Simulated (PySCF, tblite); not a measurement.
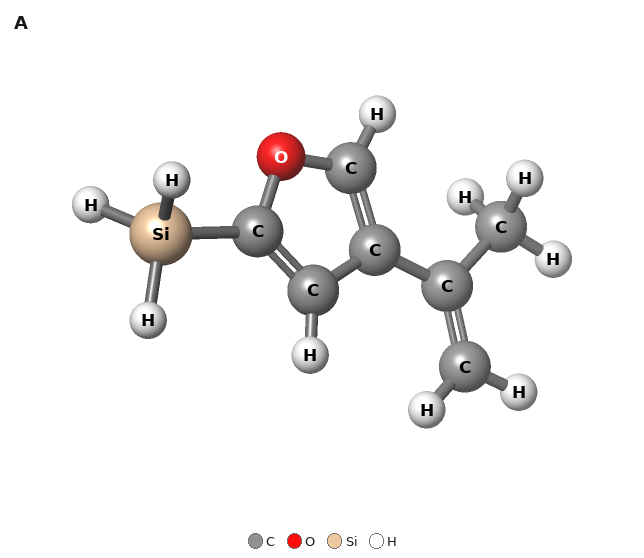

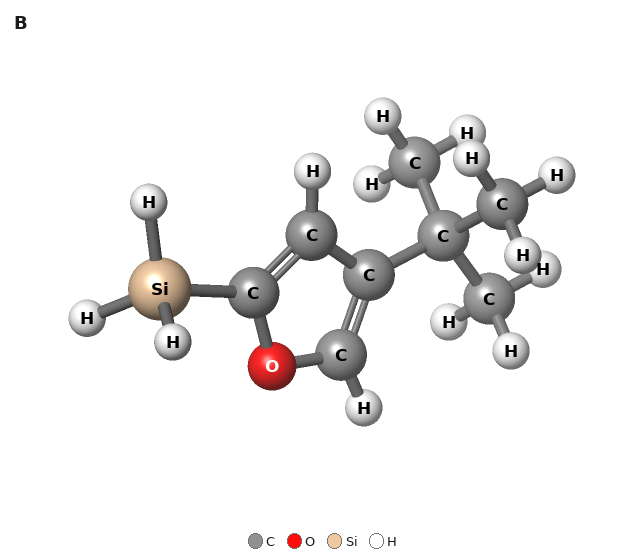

Two related species, optimised with GFN2-xTB; properties computed with PySCF 2.14.0. Both: charge 0, singlet.

Question. Identify both.

Answer. A is C7H10OSi (C=C(C)c1coc([SiH3])c1), B is C8H14OSi (CC(C)(C)c1coc([SiH3])c1).

Compare them. With PBE0/pcSseg-1: dipole moment (D), HOMO–LUMO gap (eV), HOMO energy (Kohn–Sham orbital) (eV), shielding of Si (ppm), Hirshfeld charge of Si (e), IAO charge of Si (e). With GFN2-xTB: mean Si–C length (Å), mean Si–H length (Å).

```tsv
quantity	A	B
dipole moment (D)	0.68	1.26
HOMO–LUMO gap (eV)	5.95	6.46
HOMO energy (Kohn–Sham orbital) (eV)	−6.44	−6.54
shielding of Si (ppm)	436.0	436.5
Hirshfeld charge of Si (e)	0.31	0.31
IAO charge of Si (e)	0.62	0.62
mean Si–C length (Å)	1.871	1.870
mean Si–H length (Å)	1.464	1.464
```

Each is one conformer, and GFN2-xTB frequency runs at these geometries show minima.

The geometry is semi-empirical. Around Si such bond lengths and angles can be off by a tenth of an ångström or more and by several degrees, and values that hang on the shape move with them.

Wall time of the runs with 19 to 24 atoms in the input: PBE0/pcSseg-1 NMR shielding in PySCF (2 runs), 66 s to 2.1 min each. They ran on one thread of Arm Neoverse N1. The hosts were shared with other jobs, which can slow a run.
